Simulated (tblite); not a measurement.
# Geometry relaxation of C3H7O3Si (part 1 of 4)

- system: C3H7O3Si, multiplicity 2
- method: GFN2-xTB geometry optimisation, gas phase (tblite 0.8.0)

It belongs to a series of runs on one base structure; here: H removed from Si.

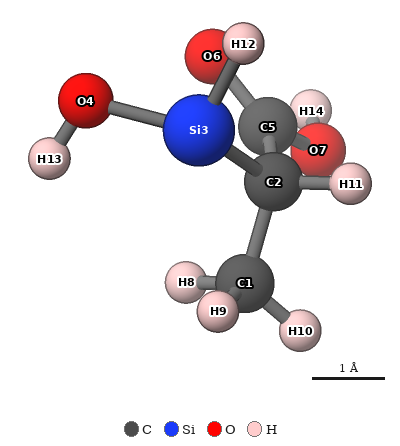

Fig. 1: The structure as given in the input (ball-and-stick view, seen at a tilt; atoms are numbered from 1 in the order of the input). Bond lengths as drawn: C–C 1.49 to 1.50 Å, C–H 1.08 to 1.13 Å, C–O 1.25 to 1.39 Å, C–Si 1.83 Å, H–O 0.99 to 1.01 Å, H–Si 1.49 Å and O–Si 1.73 Å.

**Input file**
```
{"job": {"kind": "relax", "xc": "GFN2-xTB", "basis": "xTB"}, "charge": 0, "multiplicity": 2}
C      0.348800    -1.494900     0.055400
C      0.114200    -0.152300     0.689100
Si    -1.685200     0.202500     0.687000
O     -2.278600     0.703900    -0.859100
C      0.897400     0.903900    -0.011000
O      0.238600     1.842000    -0.519600
O      2.278300     0.873300    -0.138500
H      0.442900    -1.319000    -1.038300
H     -0.551900    -2.119800     0.259300
H      1.216200    -2.035300     0.401000
H      0.484400    -0.240100     1.757300
H     -2.028100     1.259700     1.676200
H     -2.228600    -0.039600    -1.507400
H      2.751000     1.615200    -0.633200
```

The first line tells a small driver script what to run in tblite; the rest is the geometry in Å.

Hardware: 1 CPU thread, shared host.

Launch command:
```bash
OMP_NUM_THREADS=1 python <driver script> task.json out
```

**Output**
```
step      E/eV     max force
  0    -649.75160    3.971
  1    -650.13057    4.292
  2    -650.28062    1.130
  3    -650.33071    0.696
  4    -650.41579    0.710
  5    -650.46625    0.649
  6    -650.49308    0.434
  7    -650.50699    0.398
  8    -650.52270    0.526
  9    -650.54180    0.594
 10    -650.55714    0.334
 11    -650.56706    0.270
 12    -650.57655    0.326
 13    -650.58859    0.474
 14    -650.60305    0.504
 15    -650.61293    0.271
 16    -650.61709    0.144
 17    -650.61955    0.154
 18    -650.62335    0.234
 19    -650.62830    0.257
 20    -650.63383    0.256
 21    -650.63899    0.263
 22    -650.64539    0.222
 23    -650.65155    0.360
 24    -650.66224    0.309
 25    -650.67097    0.406
 26    -650.67919    0.521
 27    -650.68389    0.710
 28    -650.69525    0.321
 29    -650.70358    0.224
 30    -650.72646    0.777
 31    -650.73524    0.248
 32    -650.74357    0.172
 33    -650.75168    0.349
 34    -650.75643    0.210
 35    -650.76109    0.206
 36    -650.77474    0.272
 37    -650.78200    0.289
 38    -650.78910    0.219
 39    -650.79276    0.223
 40    -650.79624    0.144
 41    -650.79998    0.179
 42    -650.80368    0.139
 43    -650.80631    0.137
 44    -650.80845    0.105
 45    -650.81038    0.113
 46    -650.81233    0.106
 47    -650.81385    0.109
 48    -650.81505    0.111
 49    -650.81618    0.105
 50    -650.81752    0.102
 51    -650.81933    0.172
 52    -650.82210    0.241
 53    -650.82623    0.292
 54    -650.83228    0.301
 55    -650.83921    0.254
 56    -650.84677    0.332
 57    -650.84747    0.580
 58    -650.85443    0.206
 59    -650.85822    0.175
 60    -650.87042    0.571
 61    -650.87522    0.211
 62    -650.88057    0.171
 63    -650.88658    0.207
 64    -650.89129    0.149
 65    -650.89456    0.315
 66    -650.89657    0.137
 67    -650.89857    0.129
 68    -650.90246    0.343
 69    -650.90593    0.266
 70    -650.91025    0.216
 71    -650.91369    0.122
 72    -650.91606    0.258
 73    -650.92042    0.171
 74    -650.92535    0.151
 75    -650.93046    0.310
 76    -650.93232    0.452
 77    -650.93579    0.125
 78    -650.93792    0.127
 79    -650.94115    0.305
 80    -650.94616    0.296
 81    -650.95225    0.298
 82    -650.95971    0.215
 83    -650.96610    0.177
 84    -650.97030    0.400
 85    -650.97516    0.241
 86    -650.98238    0.330
 87    -650.99202    0.294
 88    -651.00072    0.140
 89    -651.00489    0.139
 90    -651.00709    0.222
 91    -651.00904    0.082
 92    -651.01114    0.076
 93    -651.01268    0.098
 94    -651.01366    0.062
 95    -651.01449    0.063
 96    -651.01545    0.079
 97    -651.01664    0.090
 98    -651.01804    0.082
 99    -651.01921    0.100
100    -651.02041    0.104
101    -651.02205    0.123
102    -651.02437    0.135
103    -651.02684    0.158
104    -651.02846    0.115
105    -651.02908    0.062
106    -651.02937    0.099
107    -651.02964    0.075
108    -651.02992    0.053
109    -651.03010    0.027
110    -651.03018    0.035
111    -651.03021    0.026
112    -651.03025    0.028
113    -651.03029    0.028
114    -651.03035    0.020
115    -651.03043    0.020
116    -651.03051    0.024
117    -651.03057    0.036
118    -651.03061    0.038
119    -651.03065    0.033
120    -651.03070    0.024
121    -651.03078    0.026
122    -651.03088    0.021
123    -651.03093    0.010
124    -651.03094    0.005
```

**Trajectory as extended XYZ (Å, eV, eV/Å), 57 of the 125 frames kept, from step=0 to step=124**
```
14
Properties=species:S:1:pos:R:3:forces:R:3 step=0 energy=-649.75160
C     0.3488   -1.4949    0.0554   -0.5540  -0.9140  -1.1930
C     0.1142   -0.1523    0.6891    2.7370  -0.5600   1.7050
Si   -1.6852    0.2025    0.6870   -2.4980   2.1300  -1.1880
O    -2.2786    0.7039   -0.8591    0.6050  -2.0170   1.0820
C     0.8974    0.9039   -0.0110   -0.6610   3.4310  -1.8860
O     0.2386    1.8420   -0.5196    2.2360  -1.9710   1.1460
O     2.2783    0.8733   -0.1385   -0.9680   0.0250   0.1090
H     0.4429   -1.3190   -1.0383   -0.1010  -0.5250   0.5360
H    -0.5519   -2.1198    0.2593    0.7070   0.1080  -0.3380
H     1.2162   -2.0353    0.4010    0.3250   0.0560   0.0450
H     0.4844   -0.2401    1.7573   -0.2690   0.3070  -0.8460
H    -2.0281    1.2597    1.6762    0.0100  -0.3400  -0.5080
H    -2.2286   -0.0396   -1.5074   -0.1390   1.1830   0.6520
H     2.7510    1.6152   -0.6332   -1.4290  -0.9140   0.6840
14
Properties=species:S:1:pos:R:3:forces:R:3 step=2 energy=-650.28062
C     0.3410   -1.5154    0.0314    0.4570   0.0540   0.2970
C     0.1708   -0.1611    0.7196   -0.4390   0.2130  -0.7600
Si   -1.7364    0.2526    0.6603    0.5790   0.2230   0.2740
O    -2.2649    0.6586   -0.8284   -0.1580  -0.0250   0.3720
C     0.9104    0.9360   -0.0267   -0.6980   0.8530  -0.2500
O     0.2632    1.8437   -0.5190    0.9060  -0.3900   0.2450
O     2.2533    0.8730   -0.1351   -0.2040  -0.4940   0.3420
H     0.4401   -1.3333   -1.0285   -0.0480  -0.3160  -0.2920
H    -0.5353   -2.1192    0.2500    0.0810  -0.2200  -0.1810
H     1.2235   -2.0340    0.4002    0.0930  -0.0450  -0.1800
H     0.4820   -0.2323    1.7427    0.3870   0.0890   0.4950
H    -2.0294    1.2536    1.6630   -0.1980   0.2540  -0.1520
H    -2.2319   -0.0142   -1.4959   -0.0210  -0.0510  -0.3520
H     2.7129    1.5917   -0.6156   -0.7370  -0.1460   0.1410
14
Properties=species:S:1:pos:R:3:forces:R:3 step=4 energy=-650.41579
C     0.3596   -1.5156    0.0355   -0.1770   0.0710  -0.2750
C     0.1617   -0.1512    0.6990    0.1760  -0.0680   0.5560
Si   -1.7114    0.2736    0.6726    0.1660  -0.1400   0.2040
O    -2.2726    0.6424   -0.8074   -0.1890  -0.0960  -0.0770
C     0.8967    0.9525   -0.0248    0.0900  -0.4860   0.2010
O     0.2974    1.8615   -0.5253   -0.0120   0.6660  -0.2470
O     2.2351    0.8448   -0.1142   -0.0670  -0.2240   0.2000
H     0.4371   -1.3575   -1.0405    0.0420  -0.2510   0.0010
H    -0.5234   -2.1313    0.2369    0.2640  -0.0510  -0.0710
H     1.2351   -2.0376    0.3908    0.2770  -0.0300  -0.0240
H     0.5009   -0.2229    1.7543    0.0030   0.1850  -0.5570
H    -2.0424    1.2704    1.6515   -0.1780   0.4120  -0.0210
H    -2.2340   -0.0056   -1.5084   -0.0030   0.1540  -0.0070
H     2.6596    1.5762   -0.6022   -0.3910  -0.1410   0.1180
14
Properties=species:S:1:pos:R:3:forces:R:3 step=7 energy=-650.50699
C     0.3746   -1.5156    0.0236    0.0340  -0.0280  -0.0230
C     0.1642   -0.1489    0.7028   -0.1600  -0.0850  -0.1600
Si   -1.6915    0.2890    0.6985   -0.3480  -0.1480   0.1230
O    -2.2941    0.6154   -0.7808   -0.0960   0.0190   0.0830
C     0.8807    0.9536   -0.0194    0.0080  -0.0820  -0.0310
O     0.3471    1.9057   -0.5348   -0.0290  -0.1610   0.1900
O     2.2089    0.7999   -0.0775    0.0570   0.0030   0.0040
H     0.4393   -1.4001   -1.0557    0.1010   0.0430  -0.0450
H    -0.4901   -2.1500    0.2199    0.0860  -0.0670   0.0960
H     1.2637   -2.0366    0.3751    0.0480   0.1660  -0.0600
H     0.5269   -0.1991    1.7321    0.1170   0.0330  -0.0970
H    -2.0703    1.3234    1.6326   -0.0410   0.2580  -0.1540
H    -2.2356    0.0167   -1.5213    0.0500   0.0730   0.0640
H     2.5754    1.5461   -0.5774    0.1730  -0.0250   0.0100
14
Properties=species:S:1:pos:R:3:forces:R:3 step=9 energy=-650.54180
C     0.3796   -1.5177    0.0126    0.1540  -0.0600   0.1440
C     0.1519   -0.1594    0.6982   -0.3000   0.0750  -0.5070
Si   -1.7220    0.2742    0.7218   -0.1060   0.1430   0.0710
O    -2.3142    0.6091   -0.7644   -0.0740  -0.0060   0.2560
C     0.8774    0.9380   -0.0191   -0.1800   0.3230  -0.1040
O     0.3588    1.9103   -0.5199    0.0240  -0.3770   0.2100
O     2.2065    0.7844   -0.0638    0.0130  -0.0500  -0.0550
H     0.4518   -1.4114   -1.0646    0.0100   0.0930  -0.1080
H    -0.4667   -2.1637    0.2247   -0.0300  -0.1670   0.0460
H     1.2815   -2.0178    0.3637    0.0400   0.1390  -0.0350
H     0.5462   -0.1857    1.7040    0.1210  -0.1040   0.3200
H    -2.0859    1.3742    1.6102    0.0440  -0.0240  -0.2880
H    -2.2303    0.0330   -1.5183    0.0630   0.0300   0.0210
H     2.5648    1.5321   -0.5670    0.2220  -0.0150   0.0300
14
Properties=species:S:1:pos:R:3:forces:R:3 step=11 energy=-650.56706
C     0.3861   -1.5224    0.0059    0.0070  -0.0160   0.0290
C     0.1325   -0.1662    0.6823    0.0130   0.0480  -0.0050
Si   -1.7524    0.2676    0.7439    0.2270   0.1470   0.0040
O    -2.3362    0.6024   -0.7414   -0.1360  -0.0640   0.0910
C     0.8722    0.9294   -0.0196   -0.0850   0.0990  -0.0050
O     0.3600    1.9065   -0.5029   -0.1080   0.0510  -0.0450
O     2.2052    0.7712   -0.0575   -0.0850  -0.0450  -0.0880
H     0.4625   -1.4152   -1.0747   -0.0770   0.0390   0.0000
H    -0.4472   -2.1833    0.2314    0.0310  -0.1440  -0.0320
H     1.3004   -1.9947    0.3541    0.0890   0.0770   0.0190
H     0.5626   -0.1806    1.6872   -0.1400  -0.1490   0.0830
H    -2.0960    1.4152    1.5766    0.0390  -0.0590  -0.2090
H    -2.2222    0.0504   -1.5110    0.0550   0.0710   0.0840
H     2.5717    1.5193   -0.5564    0.1700  -0.0550   0.0760
14
Properties=species:S:1:pos:R:3:forces:R:3 step=13 energy=-650.58859
C     0.3919   -1.5275    0.0029   -0.0970   0.0440  -0.1020
C     0.1201   -0.1680    0.6704    0.2580  -0.0950   0.3860
Si   -1.7561    0.2749    0.7593    0.2670  -0.1090  -0.0850
O    -2.3650    0.5916   -0.7143   -0.1670  -0.0950  -0.1330
C     0.8621    0.9315   -0.0209    0.1100  -0.2010   0.0440
O     0.3517    1.9088   -0.4940   -0.1790   0.3460  -0.1700
O     2.1960    0.7574   -0.0604   -0.1070   0.0130  -0.0760
H     0.4634   -1.4151   -1.0818   -0.1030  -0.0290   0.1160
H    -0.4288   -2.2102    0.2334    0.1580  -0.0050  -0.0550
H     1.3222   -1.9703    0.3481    0.0420   0.0460   0.0090
H     0.5623   -0.1897    1.6819   -0.2810  -0.0970  -0.1610
H    -2.1005    1.4427    1.5335   -0.0060   0.1640   0.0230
H    -2.2110    0.0694   -1.4990    0.0360   0.0990   0.1220
H     2.5909    1.5041   -0.5412    0.0690  -0.0810   0.0820
14
Properties=species:S:1:pos:R:3:forces:R:3 step=16 energy=-650.61709
C     0.4010   -1.5314   -0.0039    0.0350   0.0720  -0.0110
C     0.1180   -0.1767    0.6685   -0.0070   0.0000   0.0280
Si   -1.7429    0.2834    0.7736   -0.0810   0.0110  -0.0280
O    -2.4229    0.5645   -0.6771   -0.0870  -0.0800  -0.0240
C     0.8472    0.9355   -0.0263    0.0330  -0.0460   0.0140
O     0.3359    1.9237   -0.4862    0.0100  -0.0510   0.0200
O     2.1729    0.7352   -0.0705    0.0400  -0.0230  -0.0020
H     0.4535   -1.4184   -1.0858   -0.0710  -0.0170  -0.0040
H    -0.3853   -2.2508    0.2312    0.1060   0.0760   0.0230
H     1.3552   -1.9289    0.3360   -0.0060  -0.0250  -0.0630
H     0.5415   -0.2132    1.6755   -0.0680  -0.0130   0.0700
H    -2.1057    1.4985    1.4695    0.0770   0.0780   0.0930
H    -2.1906    0.1047   -1.4760    0.0390  -0.0050  -0.0980
H     2.6217    1.4735   -0.5107   -0.0200   0.0250  -0.0180
14
Properties=species:S:1:pos:R:3:forces:R:3 step=18 energy=-650.62335
C     0.4053   -1.5257   -0.0059    0.0610   0.0060   0.0460
C     0.1196   -0.1784    0.6732   -0.1630   0.0890  -0.1430
Si   -1.7457    0.2861    0.7719   -0.0820   0.1270   0.0180
O    -2.4392    0.5512   -0.6771   -0.0560  -0.0690   0.0570
C     0.8483    0.9324   -0.0259   -0.0470   0.0930   0.0410
O     0.3344    1.9226   -0.4844    0.0780  -0.1870   0.0670
O     2.1723    0.7308   -0.0731    0.0560  -0.0300   0.0080
H     0.4444   -1.4204   -1.0859   -0.0330   0.0480  -0.0960
H    -0.3689   -2.2494    0.2324   -0.0520  -0.0290   0.0810
H     1.3589   -1.9252    0.3284    0.0750  -0.0040  -0.0630
H     0.5297   -0.2187    1.6811    0.0160  -0.0040   0.1490
H    -2.0988    1.5131    1.4697    0.1140  -0.0610   0.0050
H    -2.1847    0.1106   -1.4792    0.0520  -0.0170  -0.1300
H     2.6238    1.4705   -0.5072   -0.0180   0.0380  -0.0390
14
Properties=species:S:1:pos:R:3:forces:R:3 step=20 energy=-650.63383
C     0.4161   -1.5149   -0.0094   -0.0420  -0.1110   0.0180
C     0.1130   -0.1773    0.6780   -0.1300   0.0320  -0.0730
Si   -1.7578    0.3002    0.7705    0.0110   0.1150  -0.0190
O    -2.4788    0.5148   -0.6762    0.0410  -0.1270   0.0170
C     0.8508    0.9263   -0.0193   -0.0360   0.0790   0.0970
O     0.3323    1.9132   -0.4780    0.0790  -0.0680   0.0170
O     2.1740    0.7199   -0.0787    0.0170   0.0050   0.0470
H     0.4235   -1.4204   -1.0923    0.0200   0.1110  -0.0530
H    -0.3371   -2.2510    0.2420   -0.1890  -0.1160   0.1280
H     1.3752   -1.9143    0.3076    0.1300   0.0940  -0.0680
H     0.5039   -0.2306    1.6976    0.0150   0.0350  -0.0030
H    -2.0762    1.5421    1.4669    0.1150  -0.1170  -0.0560
H    -2.1684    0.1267   -1.4894    0.0210   0.0600  -0.0040
H     2.6290    1.4648   -0.5014   -0.0520   0.0070  -0.0490
14
Properties=species:S:1:pos:R:3:forces:R:3 step=22 energy=-650.64539
C     0.4237   -1.5131   -0.0134   -0.1620  -0.0750  -0.0240
C     0.0982   -0.1767    0.6785    0.0940  -0.1390   0.1380
Si   -1.7708    0.3220    0.7693    0.1350  -0.1240  -0.0890
O    -2.5177    0.4649   -0.6721    0.0740  -0.1360  -0.0340
C     0.8515    0.9223   -0.0054    0.0450  -0.1280   0.0400
O     0.3356    1.9045   -0.4706   -0.0140   0.1990  -0.0530
O     2.1743    0.7068   -0.0790   -0.0420   0.0480   0.1090
H     0.4045   -1.4145   -1.1018    0.0050   0.0620   0.1390
H    -0.3136   -2.2634    0.2602   -0.0660  -0.0360   0.0610
H     1.4029   -1.8924    0.2800   -0.0230   0.1690  -0.0740
H     0.4800   -0.2391    1.7095   -0.0590   0.0480  -0.2090
H    -2.0473    1.5702    1.4550    0.0720   0.0360  -0.0070
H    -2.1507    0.1519   -1.4960    0.0090   0.1040   0.0480
H     2.6286    1.4561   -0.4963   -0.0680  -0.0270  -0.0450
14
Properties=species:S:1:pos:R:3:forces:R:3 step=24 energy=-650.66224
C     0.4235   -1.5211   -0.0178   -0.0810   0.1230   0.0140
C     0.0805   -0.1850    0.6777    0.1830  -0.0900   0.0960
Si   -1.7769    0.3445    0.7649    0.0930  -0.2640  -0.0500
O    -2.5571    0.3882   -0.6627    0.1390  -0.1590  -0.1110
C     0.8484    0.9165    0.0130    0.0210  -0.1440  -0.1630
O     0.3482    1.9051   -0.4607   -0.0670   0.1210   0.0390
O     2.1682    0.6897   -0.0652   -0.0250   0.0790   0.1220
H     0.3841   -1.4038   -1.1064   -0.1120  -0.0710   0.2130
H    -0.2911   -2.2894    0.2879    0.1710   0.0970  -0.0780
H     1.4391   -1.8466    0.2372   -0.2920   0.1000  -0.0210
H     0.4545   -0.2433    1.7090   -0.0380  -0.0120  -0.1160
H    -2.0078    1.6099    1.4293    0.0670   0.1120   0.0000
H    -2.1298    0.1962   -1.4973   -0.0320   0.1530   0.0750
H     2.6156    1.4388   -0.4910   -0.0260  -0.0450  -0.0210
```

Run time: the GFN2-xTB geometry optimisation behind this (14 atoms in its input) took 0.78 s of wall time on one thread of Arm Neoverse V1, with a peak memory of 0.17 GiB. The machine was shared with other jobs, which can slow a run.
